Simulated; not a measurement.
# H4O2Sn: molecular dynamics

Aim: follow the molecule's vibrations and see whether its bonds hold. The start is relaxed first. Runs: 250 steps of 0.5 fs under a Langevin thermostat, set from 700 K to 1400 K by a schedule; 250 steps of 1 fs at constant energy, with velocities drawn for 200 K. SMILES of the start: [OH][SnH2][OH].

Program: an electronic-structure code. Level of theory: RKS r2SCAN-D4/def2-SVP. These are calculated values, not measurements.

### Step 1. The system as given

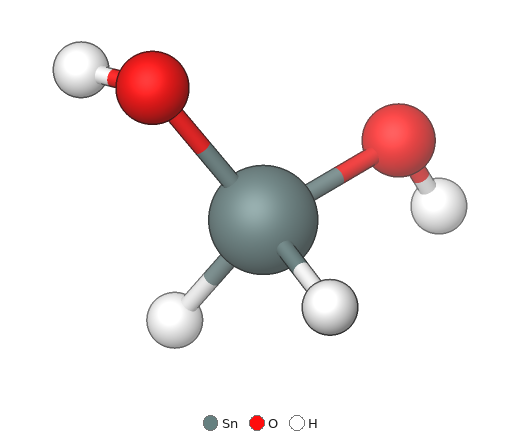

The starting structure, seen from a free direction (tin teal, oxygen red, hydrogen white).

Coordinates:

```xyz
7

Sn    0.0000    0.0000    0.0000
O     0.0000    0.0000    1.9600
H    -0.9095   -0.2814    2.2971
O     1.8483    0.0000   -0.6527
H     2.1646   -0.9521   -0.7693
H    -0.8195    1.4198   -0.5794
H    -0.8195   -1.4198   -0.5794
```

### Step 2. Relaxing the start

Contents of input.yaml:

```yaml
crystal:
  periodic: [false, false, false]
  atoms:
    - { symbol: Sn, position_ang: [0.0, 0.0, 0.0] }
    - { symbol: O, position_ang: [0.0, 0.0, 1.96] }
    - { symbol: H, position_ang: [-0.9095, -0.2814, 2.2971] }
    - { symbol: O, position_ang: [1.8483, 0.0, -0.6527] }
    - { symbol: H, position_ang: [2.1646, -0.9521, -0.7693] }
    - { symbol: H, position_ang: [-0.8195, 1.4198, -0.5794] }
    - { symbol: H, position_ang: [-0.8195, -1.4198, -0.5794] }
basis:
  gaussian: { orbitals: def2-SVP }
hamiltonian:
  xc: r2scan
  dispersion: d4
relax:
  f_tol: 0.02
  max_steps: 40
output:
  orbitals: {}
```

Started as:

```bash
dft run input.yaml --threads 2 --pin off --max-ram 3072MiB --backend cpu --events-out ev --progress --plain --runs-dir out
```

The program printed, cut to the lines that bear on the results:

```text
Warning: RAYON_NUM_THREADS=2 ignored (pool sized by the plan → 2); use --threads N
[...]
Functional definition: r2SCAN
[...]
809 factors; their error is unknown
[...]
mean field -9987.18854539 eV, -367.0224094834 hartree, gradient 8.1e-5 eV, S^2 0.000000; 0 other end points of the search recorded, 0 dependent functions left out
[...]
reference -9987.18855665 eV, -367.0224098975 hartree; 21, 21 occupied and 53, 53 virtual orbitals, 809 factors
relax step   1: F+E_penalty+E_count = -9987.21247138 eV  Δ(F+E_penalty+E_count) = +0.000e0 eV  max|allowed force component| = 1.793e0 eV/Å  Δτ_max = 0.0000 Å  (25 SCF iters, accepted)
[...]
relax step   4: F+E_penalty+E_count = -9987.40148001 eV  Δ(F+E_penalty+E_count) = -4.488e-2 eV  max|allowed force component| = 2.302e-1 eV/Å  Δτ_max = 0.2000 Å  (32 SCF iters, accepted)
[...]
relax step   7: F+E_penalty+E_count = -9987.41112275 eV  Δ(F+E_penalty+E_count) = -1.435e-3 eV  max|allowed force component| = 3.540e-1 eV/Å  Δτ_max = 0.1683 Å  (28 SCF iters, accepted)
[...]
relax step  10: F+E_penalty+E_count = -9987.34673669 eV  Δ(F+E_penalty+E_count) = +6.911e-2 eV  max|allowed force component| = 1.950e0 eV/Å  Δτ_max = 0.1936 Å  (32 SCF iters, rejected (line search))
[...]
relax step  11: F+E_penalty+E_count = -9987.41670004 eV  Δ(F+E_penalty+E_count) = -8.581e-4 eV  max|allowed force component| = 1.215e-2 eV/Å  Δτ_max = 0.0540 Å  (28 SCF iters, accepted)
[...]
relax step  12: F+E_penalty+E_count = -9987.40635442 eV  Δ(F+E_penalty+E_count) = +1.035e-2 eV  max|allowed force component| = 7.903e-1 eV/Å  Δτ_max = 0.0853 Å  (28 SCF iters, rejected (line search))
[...]
809 factors; their error is unknown
```

### Step 3. The log goes on: start relaxed

The log, continued:

```text
mean field -9987.39284131 eV, -367.0299172201 hartree, gradient 1.3e-5 eV, S^2 0.000000; 0 other end points of the search recorded, 0 dependent functions left out
the calculation of the forces begins
reference -9987.39285265 eV, -367.0299176370 hartree; 21, 21 occupied and 53, 53 virtual orbitals, 809 factors
relax step  13: F+E_penalty+E_count = -9987.41674498 eV  Δ(F+E_penalty+E_count) = -4.494e-5 eV  max|allowed force component| = 3.967e-2 eV/Å  Δτ_max = 0.0189 Å  (27 SCF iters, accepted)
these checks for a lower state are left out or cut short: starts, cluster_reference, orbital_swaps, neighbouring_geometries, increment
809 factors; their error is unknown
mean field -9987.39321131 eV, -367.0299308172 hartree, gradient 7.7e-6 eV, S^2 0.000000; 0 other end points of the search recorded, 0 dependent functions left out
the calculation of the forces begins
reference -9987.39322265 eV, -367.0299312342 hartree; 21, 21 occupied and 53, 53 virtual orbitals, 809 factors
relax step  14: F+E_penalty+E_count = -9987.41710990 eV  Δ(F+E_penalty+E_count) = -3.649e-4 eV  max|allowed force component| = 1.078e-2 eV/Å  Δτ_max = 0.0263 Å  (27 SCF iters, accepted)
these checks for a lower state are left out or cut short: starts, cluster_reference, orbital_swaps, neighbouring_geometries, increment
809 factors; their error is unknown
mean field -9987.39286209 eV, -367.0299179837 hartree, gradient 1.1e-5 eV, S^2 0.000000; 0 other end points of the search recorded, 0 dependent functions left out
the calculation of the forces begins
reference -9987.39287343 eV, -367.0299184006 hartree; 21, 21 occupied and 53, 53 virtual orbitals, 809 factors
relax step  15: F+E_penalty+E_count = -9987.41675390 eV  Δ(F+E_penalty+E_count) = +3.560e-4 eV  max|allowed force component| = 1.670e-1 eV/Å  Δτ_max = 0.0418 Å  (28 SCF iters, rejected (line search))
these checks for a lower state are left out or cut short: starts, cluster_reference, orbital_swaps, neighbouring_geometries, increment
809 factors; their error is unknown
mean field -9987.39333733 eV, -367.0299354484 hartree, gradient 1.9e-5 eV, S^2 0.000000; 0 other end points of the search recorded, 0 dependent functions left out
the calculation of the forces begins
reference -9987.39334867 eV, -367.0299358653 hartree; 21, 21 occupied and 53, 53 virtual orbitals, 809 factors
relax step  16: F+E_penalty+E_count = -9987.41723420 eV  Δ(F+E_penalty+E_count) = -1.243e-4 eV  max|allowed force component| = 3.904e-2 eV/Å  Δτ_max = 0.0207 Å  (26 SCF iters, accepted)
these checks for a lower state are left out or cut short: starts, cluster_reference, orbital_swaps, neighbouring_geometries, increment
809 factors; their error is unknown
mean field evaluation 128: about -9987.4064 eV, gradient 4.2e-3 eV
mean field -9987.39339228 eV, -367.0299374678 hartree, gradient 1.2e-5 eV, S^2 0.000000; 0 other end points of the search recorded, 0 dependent functions left out
the calculation of the forces begins
reference -9987.39340362 eV, -367.0299378848 hartree; 21, 21 occupied and 53, 53 virtual orbitals, 809 factors
relax step  17: F+E_penalty+E_count = -9987.41728720 eV  Δ(F+E_penalty+E_count) = -5.301e-5 eV  max|allowed force component| = 5.216e-2 eV/Å  Δτ_max = 0.0121 Å  (27 SCF iters, accepted)
these checks for a lower state are left out or cut short: starts, cluster_reference, orbital_swaps, neighbouring_geometries, increment
809 factors; their error is unknown
mean field -9987.39346462 eV, -367.0299401265 hartree, gradient 1.0e-5 eV, S^2 0.000000; 0 other end points of the search recorded, 0 dependent functions left out
the calculation of the forces begins
reference -9987.39347597 eV, -367.0299405435 hartree; 21, 21 occupied and 53, 53 virtual orbitals, 809 factors
relax step  18: F+E_penalty+E_count = -9987.41736027 eV  Δ(F+E_penalty+E_count) = -7.307e-5 eV  max|allowed force component| = 4.565e-2 eV/Å  Δτ_max = 0.0107 Å  (27 SCF iters, accepted)
these checks for a lower state are left out or cut short: starts, cluster_reference, orbital_swaps, neighbouring_geometries, increment
809 factors; their error is unknown
mean field -9987.39352598 eV, -367.0299423812 hartree, gradient 2.0e-5 eV, S^2 0.000000; 0 other end points of the search recorded, 0 dependent functions left out
the calculation of the forces begins
reference -9987.39353733 eV, -367.0299427983 hartree; 21, 21 occupied and 53, 53 virtual orbitals, 809 factors
relax step  19: F+E_penalty+E_count = -9987.41741901 eV  Δ(F+E_penalty+E_count) = -5.874e-5 eV  max|allowed force component| = 4.729e-2 eV/Å  Δτ_max = 0.0217 Å  (26 SCF iters, accepted)
these checks for a lower state are left out or cut short: starts, cluster_reference, orbital_swaps, neighbouring_geometries, increment
809 factors; their error is unknown
mean field -9987.39356307 eV, -367.0299437444 hartree, gradient 9.5e-6 eV, S^2 0.000000; 0 other end points of the search recorded, 0 dependent functions left out
the calculation of the forces begins
reference -9987.39357442 eV, -367.0299441615 hartree; 21, 21 occupied and 53, 53 virtual orbitals, 809 factors
relax step  20: F+E_penalty+E_count = -9987.41745746 eV  Δ(F+E_penalty+E_count) = -3.845e-5 eV  max|allowed force component| = 5.462e-2 eV/Å  Δτ_max = 0.0108 Å  (27 SCF iters, accepted)
these checks for a lower state are left out or cut short: starts, cluster_reference, orbital_swaps, neighbouring_geometries, increment
809 factors; their error is unknown
mean field evaluation 160: about -9987.3936 eV, gradient 8.5e-6 eV
mean field -9987.39363748 eV, -367.0299464788 hartree, gradient 8.5e-6 eV, S^2 0.000000; 0 other end points of the search recorded, 0 dependent functions left out
the calculation of the forces begins
reference -9987.39364883 eV, -367.0299468960 hartree; 21, 21 occupied and 53, 53 virtual orbitals, 809 factors
relax step  21: F+E_penalty+E_count = -9987.41753170 eV  Δ(F+E_penalty+E_count) = -7.424e-5 eV  max|allowed force component| = 1.440e-3 eV/Å  Δτ_max = 0.0050 Å  (28 SCF iters, accepted)
809 factors; their error is unknown
mean field -9987.39363748 eV, -367.0299464788 hartree, gradient 8.4e-6 eV, S^2 0.000000; 1 other end points of the search recorded, 0 dependent functions left out
the calculation of the forces begins
reference -9987.39364883 eV, -367.0299468960 hartree; 21, 21 occupied and 53, 53 virtual orbitals, 809 factors
Total energy: -9987.41754305 eV, -367.0308249923 hartree
Atom 0 at    -0.172565     0.037836    -0.113681 Å, force    -0.000342     0.001435    -0.000259 eV/Å
Atom 1 at    -0.337796     0.215704     1.861952 Å, force    -0.000210    -0.000162     0.000109 eV/Å
Atom 2 at    -0.250153    -0.632017     2.318478 Å, force     0.000266     0.000124     0.000401 eV/Å
Atom 3 at     1.751187    -0.065413    -0.612693 Å, force     0.000278     0.000595     0.000207 eV/Å
Atom 4 at     2.137612    -0.931699    -0.425870 Å, force     0.000684    -0.001440    -0.000141 eV/Å
Atom 5 at    -0.685272     1.535605    -0.725569 Å, force    -0.000618    -0.000090     0.000036 eV/Å
Atom 6 at    -0.978613    -1.393516    -0.626316 Å, force    -0.000059    -0.000461    -0.000353 eV/Å
Dipole moment:    -0.165293    -0.544469    -0.061981 e Å
```

Run time: 43 s. Hardware: 2 threads of Arm Neoverse V2, shared host; peak memory 0.14 GiB.

The steps of the relaxation:

```
step  energy from step 1 (eV)  largest force component (eV/Å)
   1                   0.0000                          1.7932
   2                  -0.1112                          1.6037
   3                  -0.1441                          1.3564
   4                  -0.1890                          0.2302
   5                  -0.1908                          0.2550
   6                  -0.1972                          0.2944
   7                  -0.1987                          0.3540
   8                  -0.2029                          0.0917
   9                  -0.2034                          0.0701
 10x                  -0.1343                          1.9497
  11                  -0.2042                          0.0121
 12x                  -0.1939                          0.7903
  13                  -0.2043                          0.0397
  14                  -0.2046                          0.0108
 15x                  -0.2043                          0.1670
  16                  -0.2048                          0.0390
  17                  -0.2048                          0.0522
  18                  -0.2049                          0.0456
  19                  -0.2049                          0.0473
  20                  -0.2050                          0.0546
  21                  -0.2051                          0.0014
```

Step 1 is the start. 3 steps were tried and not accepted (10, 12, 15; marked x where the table lists them).

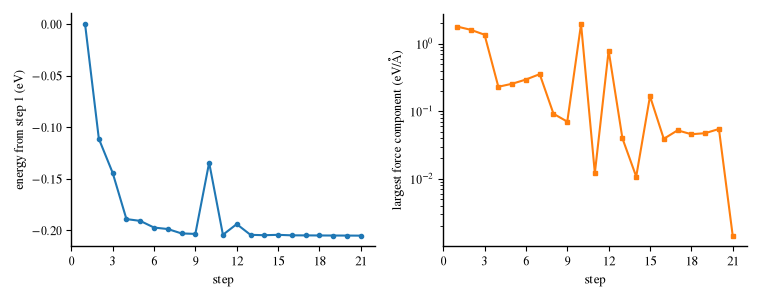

Energy and largest force along the relaxation.

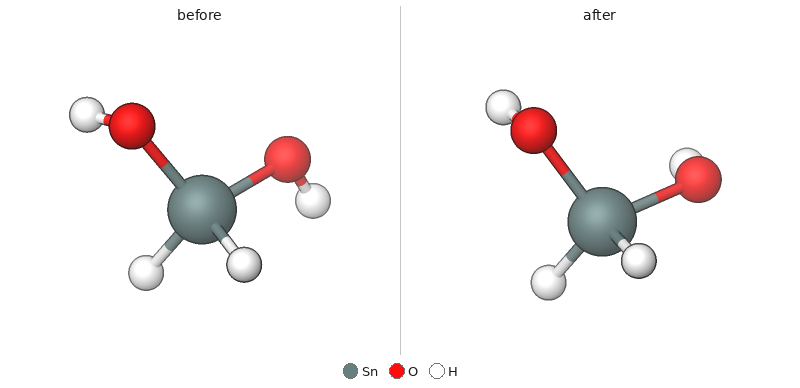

Before and after, at one scale.

After: Bond lengths: Sn1–O2 1.990 Å, O2–H3 0.967 Å, Sn1–O4 1.990 Å, O4–H5 0.967 Å, Sn1–H6 1.697 Å, Sn1–H7 1.721 Å. Angles: Sn1–O2–H3 112.5°, O2–Sn1–O4 109.5°, O2–Sn1–H6 104.7°, O2–Sn1–H7 109.3°, O4–Sn1–H6 104.3°, O4–Sn1–H7 109.6°, H6–Sn1–H7 119.0°, Sn1–O4–H5 112.6°.

### Step 4. Run 1

250 steps of 0.5 fs under a Langevin thermostat, set from 700 K to 1400 K by a schedule, from the relaxed start.

Contents of input.yaml:

```yaml
crystal:
  periodic: [false, false, false]
  atoms:
    - { symbol: Sn, position_ang: [-0.172565, 0.037836, -0.113681] }
    - { symbol: O, position_ang: [-0.337796, 0.215704, 1.861952] }
    - { symbol: H, position_ang: [-0.250153, -0.632017, 2.318478] }
    - { symbol: O, position_ang: [1.751187, -0.065413, -0.612693] }
    - { symbol: H, position_ang: [2.137612, -0.931699, -0.42587] }
    - { symbol: H, position_ang: [-0.685272, 1.535605, -0.725569] }
    - { symbol: H, position_ang: [-0.978613, -1.393516, -0.626316] }
basis:
  gaussian: { orbitals: def2-SVP }
hamiltonian:
  xc: r2scan
  dispersion: d4
md:
  timestep: 0.5
  n_steps: 250
  ensemble: nvt_langevin
  temperature: 700.0
  initial_velocities: maxwell_boltzmann
  seed: 938671
  friction: 0.005
  temperature_schedule:
    - { n_steps: 62, end_temperature: 700.0 }
    - { n_steps: 188, end_temperature: 1400.0 }
```

Started as:

```bash
dft run input.yaml --threads 2 --pin off --max-ram 3072MiB --backend cpu --events-out ev --progress --plain --runs-dir out
```

The program printed, cut to the lines that bear on the results:

```text
Warning: RAYON_NUM_THREADS=2 ignored (pool sized by the plan → 2); use --threads N
[...]
[... 1 set-up line as earlier in the session ...]
[...]
809 factors; their error is unknown
[...]
mean field -9987.39362511 eV, -367.0299460243 hartree, gradient 4.1e-5 eV, S^2 0.000000; 0 other end points of the search recorded, 0 dependent functions left out
[...]
reference -9987.39363646 eV, -367.0299464413 hartree; 21, 21 occupied and 53, 53 virtual orbitals, 809 factors
md step     0: t =     0.00 fs  T =   600.0 K (target 700.0 K)  F+E_penalty+E_count = -9987.41751933 eV  E_kin = 0.542892 eV  (25 SCF iters)
[...]
md step    19: t =     9.50 fs  T =   240.1 K (target 700.0 K)  F+E_penalty+E_count = -9987.16723275 eV  E_kin = 0.217245 eV  (28 SCF iters)
[...]
md step    38: t =    19.00 fs  T =   280.5 K (target 700.0 K)  F+E_penalty+E_count = -9987.20292890 eV  E_kin = 0.253837 eV  (27 SCF iters, 3 dispersion substeps)
[...]
md step    57: t =    28.50 fs  T =   233.2 K (target 700.0 K)  F+E_penalty+E_count = -9987.18362924 eV  E_kin = 0.211028 eV  (28 SCF iters, 3 dispersion substeps)
[...]
md step    76: t =    38.00 fs  T =   321.6 K (target 750.3 K)  F+E_penalty+E_count = -9987.20085524 eV  E_kin = 0.290964 eV  (28 SCF iters, 3 dispersion substeps)
md step    77: t =    38.50 fs  T =   361.3 K (target 754.0 K)  F+E_penalty+E_count = -9987.21787564 eV  E_kin = 0.326935 eV  (27 SCF iters, 3 dispersion substeps)
md step    78: t =    39.00 fs  T =   363.4 K (target 757.7 K)  F+E_penalty+E_count = -9987.23541179 eV  E_kin = 0.328768 eV  (28 SCF iters, 3 dispersion substeps)
```

### Step 5. The log goes on: dynamics from the start

Output, continued, cut to the lines that bear on the results:

```text
md step    79: t =    39.50 fs  T =   389.7 K (target 761.4 K)  F+E_penalty+E_count = -9987.24619358 eV  E_kin = 0.352620 eV  (28 SCF iters, 3 dispersion substeps)
[...]
md step   102: t =    51.00 fs  T =   317.1 K (target 847.1 K)  F+E_penalty+E_count = -9987.06575726 eV  E_kin = 0.286916 eV  (28 SCF iters, 3 dispersion substeps)
[...]
md step   125: t =    62.50 fs  T =   460.2 K (target 932.7 K)  F+E_penalty+E_count = -9987.09601708 eV  E_kin = 0.416441 eV  (28 SCF iters, 3 dispersion substeps)
[...]
md step   148: t =    74.00 fs  T =   456.4 K (target 1018.4 K)  F+E_penalty+E_count = -9987.00974246 eV  E_kin = 0.412976 eV  (29 SCF iters, 3 dispersion substeps)
[...]
md step   171: t =    85.50 fs  T =   445.8 K (target 1104.0 K)  F+E_penalty+E_count = -9987.10215137 eV  E_kin = 0.403399 eV  (28 SCF iters, 3 dispersion substeps)
md step   172: t =    86.00 fs  T =   464.9 K (target 1107.7 K)  F+E_penalty+E_count = -9987.13094963 eV  E_kin = 0.420649 eV  (28 SCF iters, 3 dispersion substeps)
md step   173: t =    86.50 fs  T =   498.5 K (target 1111.4 K)  F+E_penalty+E_count = -9987.16676147 eV  E_kin = 0.451062 eV  (28 SCF iters, 3 dispersion substeps)
```

### Step 6. The log goes on: dynamics from the start

The log, continued, cut to the lines that bear on the results:

```text
md step   174: t =    87.00 fs  T =   550.3 K (target 1115.2 K)  F+E_penalty+E_count = -9987.19513982 eV  E_kin = 0.497929 eV  (28 SCF iters, 3 dispersion substeps)
[...]
md step   193: t =    96.50 fs  T =   724.2 K (target 1185.9 K)  F+E_penalty+E_count = -9987.24595580 eV  E_kin = 0.655263 eV  (28 SCF iters, 3 dispersion substeps)
[...]
md step   212: t =   106.00 fs  T =   581.5 K (target 1256.6 K)  F+E_penalty+E_count = -9987.22444002 eV  E_kin = 0.526173 eV  (27 SCF iters, 3 dispersion substeps)
[...]
md step   231: t =   115.50 fs  T =   452.3 K (target 1327.4 K)  F+E_penalty+E_count = -9987.04928009 eV  E_kin = 0.409228 eV  (28 SCF iters, 3 dispersion substeps)
[...]
md step   249: t =   124.50 fs  T =   517.2 K (target 1394.4 K)  F+E_penalty+E_count = -9986.85113526 eV  E_kin = 0.467943 eV  (28 SCF iters, 3 dispersion substeps)
[...]
md step   250: t =   125.00 fs  T =   519.1 K (target 1398.1 K)  F+E_penalty+E_count = -9986.83935736 eV  E_kin = 0.469725 eV  (27 SCF iters, 3 dispersion substeps)
Total energy: -9986.83936847 eV, -367.0095774684 hartree
Atom 0 at    -0.210941     0.190705    -0.215643 Å, force     0.307513    -1.104179     1.315882 eV/Å
Atom 1 at    -0.411751    -0.161042     1.854869 Å, force    -0.457088     2.011219    -1.768117 eV/Å
Atom 2 at    -0.331267    -1.099836     1.882915 Å, force     0.096128    -1.509663     0.221887 eV/Å
Atom 3 at     1.710601    -0.399032    -0.224155 Å, force    -0.095530    -3.233051     0.530261 eV/Å
Atom 4 at     1.751857    -1.410092     0.091263 Å, force    -0.100262     3.304862    -1.004299 eV/Å
Atom 5 at    -0.086132     1.800960    -0.769030 Å, force    -0.195335    -0.033377     0.254646 eV/Å
Atom 6 at    -1.279721    -0.920626    -1.129583 Å, force     0.444574     0.564189     0.449741 eV/Å
Dipole moment:    -0.322588    -0.294001    -0.333257 e Å
```

Run time: 8.1 min. Hardware: 2 threads of Arm Neoverse V2, shared host; peak memory 0.15 GiB.

### Step 7. The trajectory

One step in 18; energies are changes from step 0:

```
time (fs)  T (K)  potential energy change (meV/atom)
      0.0    600                                 0.0
      9.0    263                                33.3
     18.0    322                                27.6
     27.0    296                                25.3
     36.0    337                                26.4
     45.0    329                                39.2
     54.0    342                                53.6
     63.0    433                                50.5
     72.0    320                                70.4
     81.0    443                                52.6
     90.0    639                                27.9
     99.0    529                                41.2
    108.0    529                                35.9
    117.0    488                                58.0
    125.0    519                                82.6
```

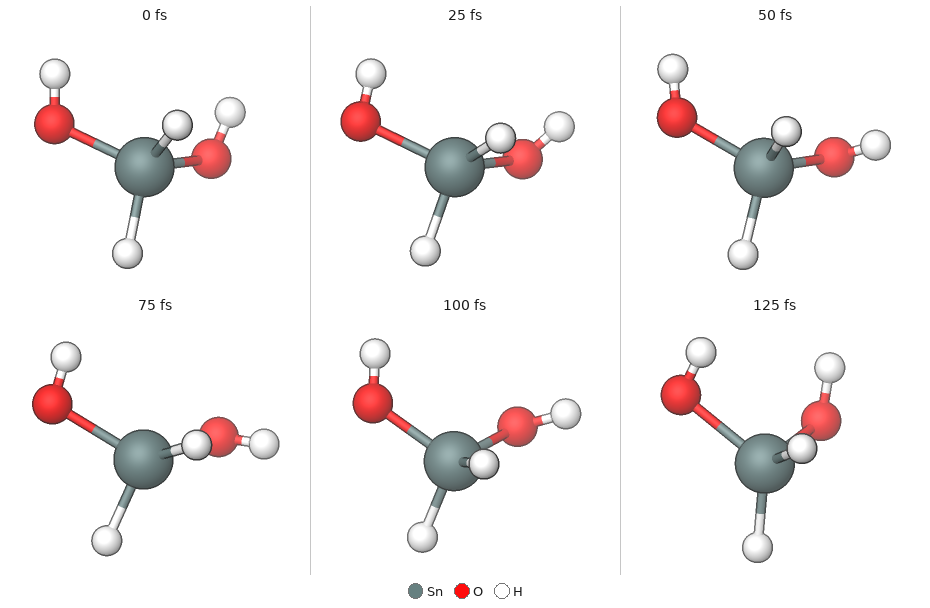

Six frames of the run, seen from a chosen angle. Sticks join atoms within a bonding distance in each frame.

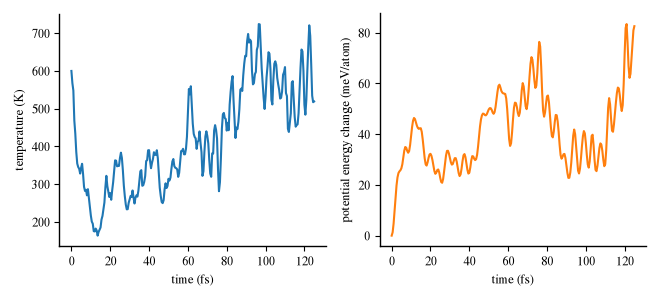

Time series of the run, each on its own scale.

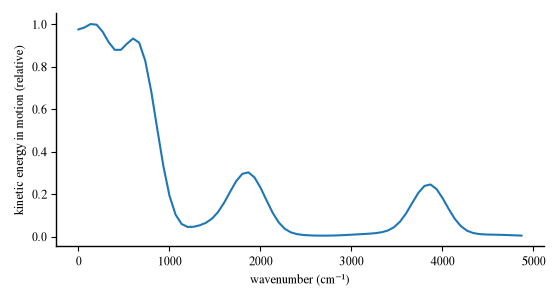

Power spectrum of the mass-weighted velocities; a run of 125 fs resolves no finer than about 530 cm⁻¹.

Maxima of the velocity power spectrum (cm⁻¹, relative height; resolution about 530 cm⁻¹): 600 (93), 1870 (30).

(Part 1 of 2 ends here.)
